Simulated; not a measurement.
**Geometry relaxation, with input and output: C2H4InO**

The run: geometry relaxation of C2H4InO, multiplicity 2. Method and program: B3LYP/def2-SVP, UKS, core potentials def2-SVP.

Figures and captions count atoms from 1; the log counts them from 0 in places.

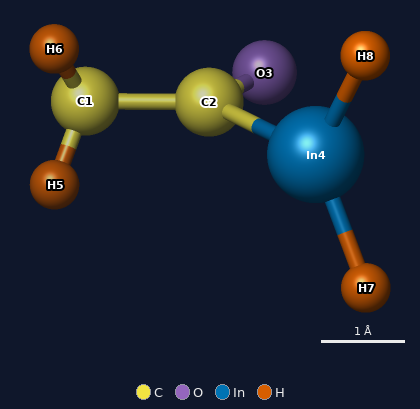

*The input geometry (ball-and-stick view, seen at a tilt; atoms are numbered from 1 in the order of the input). Sticks mark near contacts.*

Input file:
```yaml
crystal:
  periodic: [false, false, false]
  atoms:
    - {symbol: C, position_ang: [0.344400, 1.188000, -0.839100]}
    - {symbol: C, position_ang: [0.607000, -0.087100, -0.096200]}
    - {symbol: O, position_ang: [1.705800, -0.590300, -0.051600]}
    - {symbol: In, position_ang: [-0.847800, -1.304800, 1.038800]}
    - {symbol: H, position_ang: [-0.427200, 1.011100, -1.595100]}
    - {symbol: H, position_ang: [-0.058700, 1.931600, -0.144300]}
    - {symbol: H, position_ang: [-1.599800, -2.644700, 0.254600]}
    - {symbol: H, position_ang: [-0.978900, -1.069400, 2.742600]}
basis:
  gaussian:
    orbitals: def2-SVP
magnetization:
  spin_polarized: true
  initial_magnetization: 1
hamiltonian:
  xc: {name: B3LYP}
relax: {}
```

Machine: 1 thread of Arm Neoverse V2, 24 GiB of memory available, shared host.

Run as:
```bash
dft run job.yaml --threads 1 --pin off --max-ram 3480MiB --events-out events.jsonl --progress --plain --runs-dir runs
```

The program's output:
```
The last accepted step is kept in runs//last_step.txt (removed where the run ends without a failure and the disk answers)
Functional definition: B3LYP
  name "B3LYP"
  parameter a0 = 0.2
  parameter ax = 0.72
  parameter ac = 0.81
  exchange = (1 - a0 - ax)*slater_x + ax*b88_x + a0*exact_x
  correlation = (1 - ac)*vwn_rpa_c + ac*lyp_c
1052 factors; integrals over basis functions are off by at most 3.6e-4 eV
mean field evaluation 1: about -9348.2123 eV, gradient 3.6e1 eV
mean field evaluation 2: about -9303.9981 eV, gradient 8.7e1 eV
mean field evaluation 4: about -9354.3406 eV, gradient 1.1e1 eV
mean field evaluation 8: about -9355.0980 eV, gradient 2.3e-1 eV
mean field evaluation 16: about -9355.1227 eV, gradient 8.8e-4 eV
mean field -9355.12272041 eV, -343.7944188450 hartree, gradient 2.4e-5 eV, S^2 0.755254; 0 other end points of the search recorded, 0 dependent functions left out
the calculation of the forces begins
reference -9355.12298201 eV, -343.7944284588 hartree; 23, 22 occupied and 65, 66 virtual orbitals, 1052 factors
relax step   1: F+E_penalty+E_count = -9355.12272041 eV  Δ(F+E_penalty+E_count) = +0.000e0 eV  max|allowed force component| = 1.555e0 eV/Å  Δτ_max = 0.0000 Å  (35 SCF iters, accepted)
these checks for a lower state are left out or cut short: starts, cluster_reference, orbital_swaps, neighbouring_geometries, increment
1052 factors; integrals over basis functions are off by at most 3.7e-4 eV
mean field -9355.35154506 eV, -343.8028279958 hartree, gradient 1.0e-5 eV, S^2 0.756584; 0 other end points of the search recorded, 0 dependent functions left out
[... from here on the field's lines of each further geometry are left out, up to the last ...]
relax step   2: F+E_penalty+E_count = -9355.35154506 eV  Δ(F+E_penalty+E_count) = -2.288e-1 eV  max|allowed force component| = 8.538e-1 eV/Å  Δτ_max = 0.0917 Å  (36 SCF iters, accepted)
relax step   3: F+E_penalty+E_count = -9355.40472168 eV  Δ(F+E_penalty+E_count) = -5.318e-2 eV  max|allowed force component| = 4.054e-1 eV/Å  Δτ_max = 0.0490 Å  (35 SCF iters, accepted)
relax step   4: F+E_penalty+E_count = -9355.42597965 eV  Δ(F+E_penalty+E_count) = -2.126e-2 eV  max|allowed force component| = 5.795e-1 eV/Å  Δτ_max = 0.0937 Å  (36 SCF iters, accepted)
relax step   5: F+E_penalty+E_count = -9355.48828727 eV  Δ(F+E_penalty+E_count) = -6.231e-2 eV  max|allowed force component| = 7.797e-1 eV/Å  Δτ_max = 0.1930 Å  (36 SCF iters, accepted)
relax step   6: F+E_penalty+E_count = -9355.60230148 eV  Δ(F+E_penalty+E_count) = -1.140e-1 eV  max|allowed force component| = 1.587e0 eV/Å  Δτ_max = 0.1951 Å  (40 SCF iters, accepted)
relax step   7: F+E_penalty+E_count = -9355.72552500 eV  Δ(F+E_penalty+E_count) = -1.232e-1 eV  max|allowed force component| = 2.488e0 eV/Å  Δτ_max = 0.1974 Å  (42 SCF iters, accepted)
relax step   8: F+E_penalty+E_count = -9355.79493094 eV  Δ(F+E_penalty+E_count) = -6.941e-2 eV  max|allowed force component| = 1.856e0 eV/Å  Δτ_max = 0.1946 Å  (42 SCF iters, accepted)
relax step   9: F+E_penalty+E_count = -9355.94209366 eV  Δ(F+E_penalty+E_count) = -1.472e-1 eV  max|allowed force component| = 1.004e0 eV/Å  Δτ_max = 0.1656 Å  (37 SCF iters, accepted)
relax step  10: F+E_penalty+E_count = -9356.03024581 eV  Δ(F+E_penalty+E_count) = -8.815e-2 eV  max|allowed force component| = 1.093e0 eV/Å  Δτ_max = 0.1972 Å  (35 SCF iters, accepted)
relax step  11: F+E_penalty+E_count = -9356.09703566 eV  Δ(F+E_penalty+E_count) = -6.679e-2 eV  max|allowed force component| = 8.093e-1 eV/Å  Δτ_max = 0.1976 Å  (39 SCF iters, accepted)
relax step  12: F+E_penalty+E_count = -9356.03441626 eV  Δ(F+E_penalty+E_count) = +6.262e-2 eV  max|allowed force component| = 1.139e0 eV/Å  Δτ_max = 0.1967 Å  (39 SCF iters, rejected (line search))
relax step  13: F+E_penalty+E_count = -9356.15383419 eV  Δ(F+E_penalty+E_count) = -5.680e-2 eV  max|allowed force component| = 1.878e-1 eV/Å  Δτ_max = 0.0958 Å  (35 SCF iters, accepted)
relax step  14: F+E_penalty+E_count = -9356.17746714 eV  Δ(F+E_penalty+E_count) = -2.363e-2 eV  max|allowed force component| = 1.471e-1 eV/Å  Δτ_max = 0.0980 Å  (35 SCF iters, accepted)
relax step  15: F+E_penalty+E_count = -9356.18643045 eV  Δ(F+E_penalty+E_count) = -8.963e-3 eV  max|allowed force component| = 1.316e-1 eV/Å  Δτ_max = 0.0620 Å  (35 SCF iters, accepted)
relax step  16: F+E_penalty+E_count = -9356.19010379 eV  Δ(F+E_penalty+E_count) = -3.673e-3 eV  max|allowed force component| = 1.159e-1 eV/Å  Δτ_max = 0.0463 Å  (36 SCF iters, accepted)
relax step  17: F+E_penalty+E_count = -9356.19244878 eV  Δ(F+E_penalty+E_count) = -2.345e-3 eV  max|allowed force component| = 1.552e-1 eV/Å  Δτ_max = 0.0728 Å  (35 SCF iters, accepted)
relax step  18: F+E_penalty+E_count = -9356.19536370 eV  Δ(F+E_penalty+E_count) = -2.915e-3 eV  max|allowed force component| = 1.320e-1 eV/Å  Δτ_max = 0.0389 Å  (33 SCF iters, accepted)
relax step  19: F+E_penalty+E_count = -9356.19790868 eV  Δ(F+E_penalty+E_count) = -2.545e-3 eV  max|allowed force component| = 2.250e-1 eV/Å  Δτ_max = 0.0790 Å  (35 SCF iters, accepted)
relax step  20: F+E_penalty+E_count = -9356.20257873 eV  Δ(F+E_penalty+E_count) = -4.670e-3 eV  max|allowed force component| = 2.362e-1 eV/Å  Δτ_max = 0.0272 Å  (33 SCF iters, accepted)
relax step  21: F+E_penalty+E_count = -9356.20785353 eV  Δ(F+E_penalty+E_count) = -5.275e-3 eV  max|allowed force component| = 3.184e-1 eV/Å  Δτ_max = 0.0747 Å  (35 SCF iters, accepted)
relax step  22: F+E_penalty+E_count = -9356.21138255 eV  Δ(F+E_penalty+E_count) = -3.529e-3 eV  max|allowed force component| = 4.003e-1 eV/Å  Δτ_max = 0.0588 Å  (34 SCF iters, accepted)
relax step  23: F+E_penalty+E_count = -9356.17797591 eV  Δ(F+E_penalty+E_count) = +3.341e-2 eV  max|allowed force component| = 1.315e0 eV/Å  Δτ_max = 0.1127 Å  (37 SCF iters, rejected (line search))
relax step  24: F+E_penalty+E_count = -9356.21370818 eV  Δ(F+E_penalty+E_count) = -2.326e-3 eV  max|allowed force component| = 1.745e-1 eV/Å  Δτ_max = 0.0549 Å  (34 SCF iters, accepted)
relax step  25: F+E_penalty+E_count = -9356.21412570 eV  Δ(F+E_penalty+E_count) = -4.175e-4 eV  max|allowed force component| = 1.457e-1 eV/Å  Δτ_max = 0.0196 Å  (34 SCF iters, accepted)
relax step  26: F+E_penalty+E_count = -9356.21467512 eV  Δ(F+E_penalty+E_count) = -5.494e-4 eV  max|allowed force component| = 2.278e-2 eV/Å  Δτ_max = 0.0132 Å  (37 SCF iters, accepted)
relax step  27: F+E_penalty+E_count = -9356.21470910 eV  Δ(F+E_penalty+E_count) = -3.399e-5 eV  max|allowed force component| = 1.083e-2 eV/Å  Δτ_max = 0.0029 Å  (30 SCF iters, accepted)
relax step  28: F+E_penalty+E_count = -9356.21472172 eV  Δ(F+E_penalty+E_count) = -1.262e-5 eV  max|allowed force component| = 3.203e-3 eV/Å  Δτ_max = 0.0024 Å  (25 SCF iters, accepted)
relax step  29: F+E_penalty+E_count = -9356.21477179 eV  Δ(F+E_penalty+E_count) = -5.007e-5 eV  max|allowed force component| = 1.813e-2 eV/Å  Δτ_max = 0.0140 Å  (29 SCF iters, accepted)
relax step  30: F+E_penalty+E_count = -9356.21484558 eV  Δ(F+E_penalty+E_count) = -7.379e-5 eV  max|allowed force component| = 2.685e-2 eV/Å  Δτ_max = 0.0294 Å  (34 SCF iters, accepted)
relax step  31: F+E_penalty+E_count = -9356.21492364 eV  Δ(F+E_penalty+E_count) = -7.806e-5 eV  max|allowed force component| = 2.161e-2 eV/Å  Δτ_max = 0.0531 Å  (34 SCF iters, accepted)
relax step  32: F+E_penalty+E_count = -9356.21498896 eV  Δ(F+E_penalty+E_count) = -6.532e-5 eV  max|allowed force component| = 2.214e-2 eV/Å  Δτ_max = 0.0060 Å  (30 SCF iters, accepted)
relax step  33: F+E_penalty+E_count = -9356.21511194 eV  Δ(F+E_penalty+E_count) = -1.230e-4 eV  max|allowed force component| = 3.137e-2 eV/Å  Δτ_max = 0.0184 Å  (35 SCF iters, accepted)
relax step  34: F+E_penalty+E_count = -9356.21519750 eV  Δ(F+E_penalty+E_count) = -8.556e-5 eV  max|allowed force component| = 4.401e-2 eV/Å  Δτ_max = 0.0426 Å  (35 SCF iters, accepted)
relax step  35: F+E_penalty+E_count = -9356.21523834 eV  Δ(F+E_penalty+E_count) = -4.084e-5 eV  max|allowed force component| = 3.681e-2 eV/Å  Δτ_max = 0.0243 Å  (35 SCF iters, accepted)
relax step  36: F+E_penalty+E_count = -9356.21528803 eV  Δ(F+E_penalty+E_count) = -4.969e-5 eV  max|allowed force component| = 1.839e-2 eV/Å  Δτ_max = 0.0220 Å  (35 SCF iters, accepted)
the calculation of the forces begins
reference -9356.21556932 eV, -343.8345803018 hartree; 23, 22 occupied and 65, 66 virtual orbitals, 1052 factors
relax step  37: F+E_penalty+E_count = -9356.21530862 eV  Δ(F+E_penalty+E_count) = -2.059e-5 eV  max|allowed force component| = 8.025e-3 eV/Å  Δτ_max = 0.0124 Å  (29 SCF iters, accepted)
1052 factors; integrals over basis functions are off by at most 3.6e-4 eV
mean field evaluation 288: about -9356.2153 eV, gradient 6.3e-3 eV
```

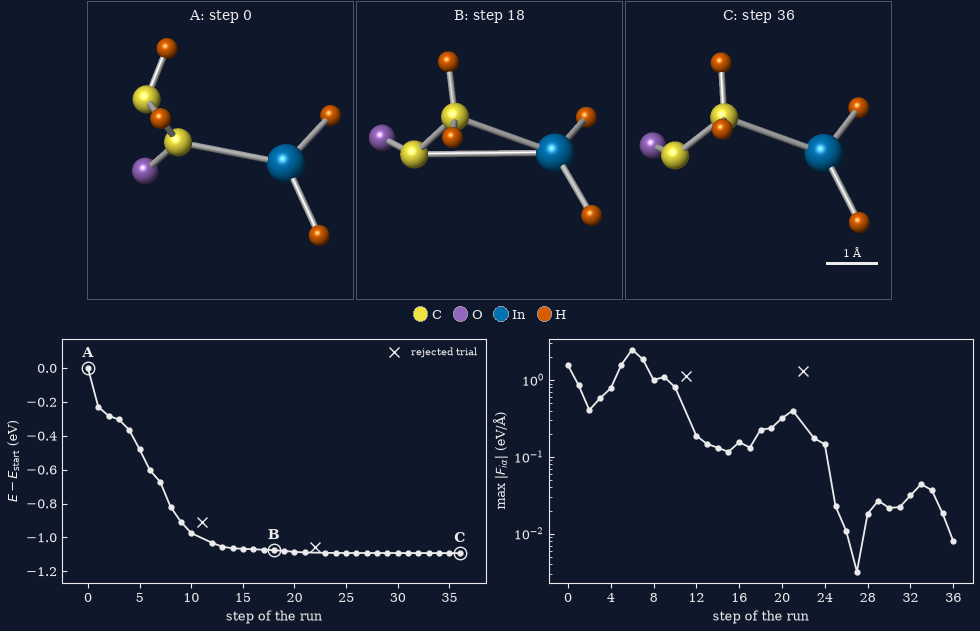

*Frames of the relaxation (ball-and-stick view, seen at a tilt) above the curves, on which the letters mark them (the first geometry is step 0 here and step 1 in the log).*

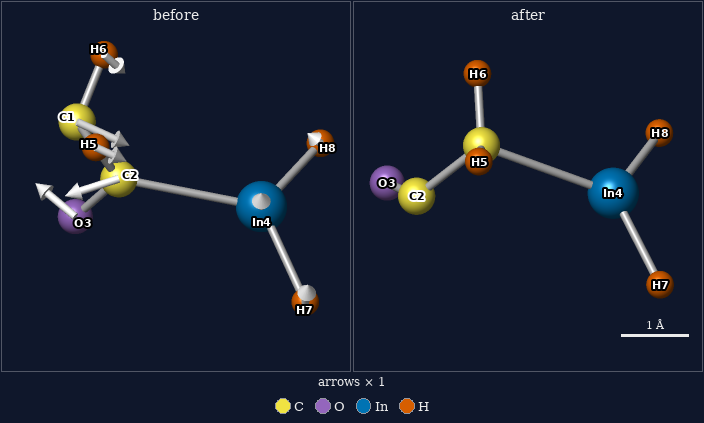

*Before (left) and after (right) the relaxation, at one scale (ball-and-stick view, seen at a tilt). The white arrows give the displacements, at true length.*

The energy falls by 1.093 eV in 36 geometry steps. The largest force component goes from 1.6 to 0.008 eV/Å. The line search rejected the trial steps at points 11, 22 (counted from 0) and went back. C1 moves most after the best rigid fit: 0.90 Å. Largest moves by element: C 0.90 Å, O 0.82 Å, H 0.56 Å, In 0.40 Å. Among the contacts that change: C1–In4 3.341 → 2.245 Å, C2–In4 2.211 → 2.968 Å, C1–C2 1.499 → 1.470 Å, C2–O3 1.209 → 1.192 Å. New bonds form: C1–In4 (3.34 → 2.24 Å). Bonds break: C2–In4 (2.21 → 2.97 Å). Among the angles that change: C1–C2–O3 122.1° → 130.6°, H5–C1–H6 106.8° → 112.3°, H7–In4–H8 121.5° → 126.1°. (Atoms are counted from 1 in the order of the input.)

```
mean field -9356.21530862 eV, -343.8345707213 hartree, gradient 1.9e-5 eV, S^2 0.752513; 1 other end points of the search recorded, 0 dependent functions left out
the calculation of the forces begins
reference -9356.21556932 eV, -343.8345803018 hartree; 23, 22 occupied and 65, 66 virtual orbitals, 1052 factors
Total energy: -9356.21556932 eV, -343.8345803018 hartree
Atom 0 at    -0.046307     0.515754    -0.409380 Å, force    -0.000417    -0.003199    -0.001052 eV/Å
Atom 1 at     1.296408    -0.053131    -0.592894 Å, force     0.003735     0.001916     0.008025 eV/Å
Atom 2 at     2.255946    -0.021483     0.114400 Å, force    -0.004336    -0.000687    -0.007109 eV/Å
Atom 3 at    -1.122883    -1.011010     0.835435 Å, force    -0.001813    -0.000845     0.000077 eV/Å
Atom 4 at    -0.597682     0.606807    -1.353470 Å, force     0.001517     0.001040    -0.001533 eV/Å
Atom 5 at    -0.026575     1.463202     0.158635 Å, force     0.000173     0.001174     0.000551 eV/Å
Atom 6 at    -1.960642    -2.281443     0.005185 Å, force     0.001069     0.000614     0.000020 eV/Å
Atom 7 at    -1.053465    -0.784297     2.551789 Å, force     0.000073    -0.000014     0.001021 eV/Å
Dipole moment:    -0.650724     0.066395     0.043829 e Å
```

Trajectory as extended XYZ (Å, eV, eV/Å), 13 of the 37 frames kept, from step=1 to step=37:
```
8
Properties=species:S:1:pos:R:3:forces:R:3 step=1 energy=-9355.12272
C     0.3444    1.1880   -0.8391   -1.5546  -1.0502   1.0578
C     0.6070   -0.0871   -0.0962    1.5170   1.3646  -1.2488
O     1.7058   -0.5903   -0.0516   -0.0313  -0.8644   0.5577
In   -0.8478   -1.3048    1.0388   -0.3342  -0.1535   0.1799
H    -0.4272    1.0111   -1.5951    0.0905   0.1244  -0.6913
H    -0.0587    1.9316   -0.1443    0.2951   0.6353   0.1126
H    -1.5998   -2.6447    0.2546   -0.0258  -0.1157  -0.1223
H    -0.9789   -1.0694    2.7426    0.0434   0.0594   0.1543
8
Properties=species:S:1:pos:R:3:forces:R:3 step=4 energy=-9355.42598
C     0.2050    1.1268   -0.7833   -0.1428  -0.1135   0.1358
C     0.6967   -0.0666   -0.1161    0.5761  -0.1210  -0.1612
O     1.8009   -0.5592   -0.0377   -0.5795   0.2091   0.0940
In   -0.8623   -1.3320    1.0551    0.0704   0.0152  -0.0530
H    -0.4651    0.9948   -1.6384   -0.0409  -0.0902  -0.0472
H     0.0355    2.0255   -0.1809    0.1115   0.0352   0.0758
H    -1.6548   -2.6526    0.2319   -0.0036   0.0267  -0.0183
H    -1.0110   -1.1022    2.7791    0.0088   0.0384  -0.0259
8
Properties=species:S:1:pos:R:3:forces:R:3 step=7 energy=-9355.72552
C     0.0545    0.9382   -0.6789   -0.6027   1.6089   0.2660
C     0.8179   -0.0738   -0.1691    2.4877  -0.8333   0.3330
O     1.9940   -0.2693    0.1613   -1.9128   0.1413  -0.1041
In   -0.8207   -1.3464    0.9374   -0.1363  -0.0139   0.0070
H    -0.8538    0.7435   -1.2857    0.4108   0.1903   0.4735
H     0.3633    2.0021   -0.3694   -0.5297  -1.2985  -0.7502
H    -1.8030   -2.5112    0.0585    0.1270   0.1838  -0.0211
H    -1.0073   -1.0486    2.6555    0.1558   0.0214  -0.2042
8
Properties=species:S:1:pos:R:3:forces:R:3 step=10 energy=-9356.03025
C    -0.0244    0.7807   -0.5766   -0.5398  -0.2253  -0.1167
C     0.9218   -0.1235   -0.1381    1.0928   0.0509   0.3696
O     2.0260   -0.1467    0.3715   -0.6679  -0.0815  -0.3781
In   -0.8595   -1.2157    0.8973   -0.1870  -0.0273   0.0427
H    -0.8425    0.4577   -1.2391    0.3042   0.0961   0.1081
H     0.1633    1.8535   -0.4544   -0.0604   0.0996   0.0036
H    -1.9208   -2.0840   -0.1650    0.0451   0.0790   0.0418
H    -0.7191   -1.0877    2.6142    0.0129   0.0086  -0.0711
8
Properties=species:S:1:pos:R:3:forces:R:3 step=13 energy=-9356.15383
C    -0.0756    0.6587   -0.4745   -0.1878  -0.1753  -0.1468
C     1.0596   -0.1340   -0.1855    0.0904   0.1199   0.0395
O     2.1331   -0.0510    0.3293    0.0132   0.0024  -0.0868
In   -0.9682   -1.0823    0.8754   -0.1182  -0.0115  -0.0073
H    -0.6785    0.3280   -1.3348    0.1793   0.1395   0.1280
H    -0.0402    1.7475   -0.2994    0.0340  -0.0626   0.0424
H    -2.0341   -1.9516   -0.1688    0.0033  -0.0332   0.0574
H    -0.6513   -1.0809    2.5679   -0.0141   0.0207  -0.0265
8
Properties=species:S:1:pos:R:3:forces:R:3 step=16 energy=-9356.19010
C    -0.0769    0.5927   -0.4294    0.0055   0.0637  -0.0068
C     1.1548   -0.1262   -0.2756    0.0455  -0.1159  -0.0770
O     2.2253    0.0309    0.2184   -0.0182   0.0725   0.0479
In   -1.0577   -1.0460    0.8462   -0.0497   0.0103  -0.0117
H    -0.5666    0.4001   -1.3926   -0.0261  -0.0039   0.0594
H    -0.0810    1.6545   -0.1225    0.0182  -0.0188  -0.0089
H    -2.1056   -2.0632   -0.0786    0.0148  -0.0049   0.0017
H    -0.7475   -1.0084    2.5437    0.0100  -0.0030  -0.0046
8
Properties=species:S:1:pos:R:3:forces:R:3 step=19 energy=-9356.19791
C    -0.0563    0.5269   -0.4169    0.0018   0.0504   0.0792
C     1.2449   -0.1312   -0.4028    0.2250   0.2230   0.0349
O     2.2718    0.1256    0.1494   -0.1964  -0.1204  -0.0541
In   -1.1212   -1.0041    0.8509   -0.0132  -0.0859  -0.0038
H    -0.5536    0.4498   -1.3918   -0.0373  -0.0318   0.0195
H    -0.0667    1.5526    0.0010    0.0532  -0.0689  -0.0711
H    -2.1067   -2.1146   -0.0441   -0.0206   0.0072   0.0239
H    -0.8676   -0.9706    2.5641   -0.0126   0.0264  -0.0285
8
Properties=species:S:1:pos:R:3:forces:R:3 step=22 energy=-9356.21138
C    -0.0408    0.4840   -0.4247    0.0045   0.0079  -0.0890
C     1.3232   -0.0523   -0.5173    0.3739   0.1502   0.3111
O     2.2805    0.1230    0.1808   -0.4003  -0.1061  -0.2887
In   -1.1245   -1.0273    0.8328   -0.0445   0.0285   0.0090
H    -0.5504    0.4948   -1.3994    0.0208  -0.0032   0.0950
H    -0.0851    1.4643    0.0882    0.0195  -0.0480  -0.0364
H    -2.1540   -2.1489    0.0029    0.0157  -0.0146   0.0034
H    -0.9042   -0.9033    2.5465    0.0104  -0.0147  -0.0044
8
Properties=species:S:1:pos:R:3:forces:R:3 step=25 energy=-9356.21413
C    -0.0442    0.4846   -0.4412   -0.0445   0.0401   0.0169
C     1.3298   -0.0239   -0.5307   -0.0838  -0.0415  -0.1348
O     2.2496    0.0788    0.2174    0.1457   0.0216   0.1212
In   -1.1207   -1.0191    0.8321   -0.0270   0.0129  -0.0117
H    -0.5476    0.5174   -1.4153   -0.0066  -0.0195   0.0147
H    -0.0961    1.4552    0.0864    0.0061  -0.0023   0.0011
H    -2.1437   -2.1579    0.0171    0.0026  -0.0115   0.0013
H    -0.8822   -0.9006    2.5440    0.0076   0.0001  -0.0088
8
Properties=species:S:1:pos:R:3:forces:R:3 step=28 energy=-9356.21472
C    -0.0430    0.4853   -0.4359   -0.0015  -0.0006   0.0017
C     1.3309   -0.0281   -0.5327    0.0022   0.0004   0.0026
O     2.2582    0.0853    0.2076   -0.0024  -0.0011  -0.0032
In   -1.1279   -1.0176    0.8307    0.0013   0.0017  -0.0016
H    -0.5514    0.5142   -1.4073   -0.0005   0.0001   0.0011
H    -0.0892    1.4568    0.0899    0.0009  -0.0003  -0.0002
H    -2.1415   -2.1646    0.0152    0.0010  -0.0011  -0.0005
H    -0.8913   -0.8970    2.5424   -0.0010   0.0009   0.0001
8
Properties=species:S:1:pos:R:3:forces:R:3 step=31 energy=-9356.21492
C    -0.0436    0.4991   -0.4193    0.0166  -0.0014   0.0109
C     1.3144   -0.0456   -0.5551   -0.0020  -0.0069  -0.0215
O     2.2682    0.0483    0.1537   -0.0103   0.0040   0.0126
In   -1.1285   -1.0147    0.8329   -0.0049  -0.0154   0.0210
H    -0.5727    0.5487   -1.3786   -0.0044   0.0070  -0.0083
H    -0.0584    1.4634    0.1208   -0.0020   0.0011  -0.0023
H    -2.0649   -2.2179    0.0035    0.0114   0.0145   0.0092
H    -0.9697   -0.8468    2.5519   -0.0044  -0.0027  -0.0216
8
Properties=species:S:1:pos:R:3:forces:R:3 step=34 energy=-9356.21520
C    -0.0457    0.5095   -0.4159   -0.0043   0.0101  -0.0068
C     1.3040   -0.0503   -0.5748    0.0342   0.0101   0.0318
O     2.2589    0.0078    0.1377   -0.0440  -0.0035  -0.0320
In   -1.1242   -1.0129    0.8341   -0.0056  -0.0042   0.0001
H    -0.5861    0.5822   -1.3685    0.0106  -0.0022   0.0192
H    -0.0423    1.4656    0.1397    0.0018  -0.0195  -0.0100
H    -2.0095   -2.2532    0.0053    0.0073   0.0086   0.0035
H    -1.0104   -0.8144    2.5521    0.0001   0.0007  -0.0059
8
Properties=species:S:1:pos:R:3:forces:R:3 step=37 energy=-9356.21531
C    -0.0463    0.5158   -0.4094   -0.0004  -0.0032  -0.0011
C     1.2964   -0.0531   -0.5929    0.0037   0.0019   0.0080
O     2.2559   -0.0215    0.1144   -0.0043  -0.0007  -0.0071
In   -1.1229   -1.0110    0.8354   -0.0018  -0.0008   0.0001
H    -0.5977    0.6068   -1.3535    0.0015   0.0010  -0.0015
H    -0.0266    1.4632    0.1586    0.0002   0.0012   0.0006
H    -1.9606   -2.2814    0.0052    0.0011   0.0006   0.0000
H    -1.0535   -0.7843    2.5518    0.0001   0.0000   0.0010
```

Results in brief:

```csv
quantity,value
outcome,converged
total energy,−343.834580 hartree
basis functions,88
largest force,0.009 eV/Å
⟨S²⟩,0.753
SCF solution under orbital rotations,stable
dipole moment,3.15 D
wall time,3.2 min
peak memory,0.25 GiB
```
